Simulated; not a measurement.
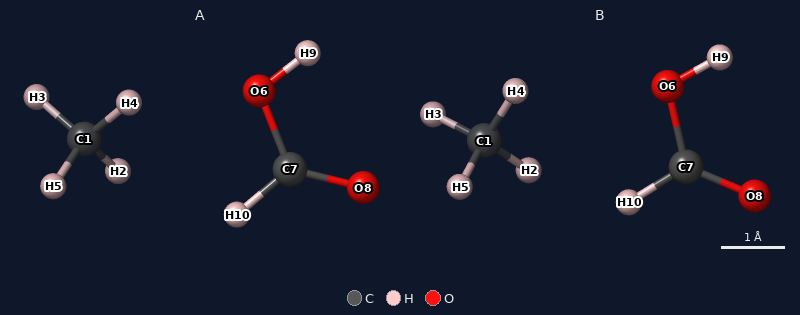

Two geometries of C2H6O2, drawn at one scale. One is the start of a relaxation, the other its converged end. The picture is a ball-and-stick view, seen at a tilt.

Method: RKS PBE0-D4/def2-TZVP. Settings: force threshold 0.005 eV/Å; at most 200 steps.

Question: Which of the two is the end point?

Answer: Structure B is the relaxed one. The largest move after the best rigid fit is that of H10, 0.33 Å. By element the largest moves are H 0.33 Å, O 0.20 Å, C 0.12 Å. Some distances before and after: C7–H10 1.121 → 1.099 Å, C1–H2 1.106 → 1.090 Å, O6–C7 1.352 → 1.336 Å, O6–H9 0.984 → 0.969 Å. The energy falls by 0.055 eV in 18 accepted moves (20 points after the start). Largest force component: 1.2 eV/Å at the start, 0.0014 eV/Å at the end. The line search rejected the trial steps at points 3, 6 of the run, counted from 0.

Limits of the set-up: the start holds two separate molecules, 2.6 Å apart at their closest, whose relative position is a soft coordinate.

The PBE0-D4/def2-TZVP relaxation behind this (10 atoms in its input) took 12 s of wall time on 4 threads of AMD EPYC 9R45. Launch command: `dft run in.yaml --threads 4 --pin off --events-out ev --progress --plain --max-ram 9574MiB`. The host was shared, so the time is rough. The program was a development build.
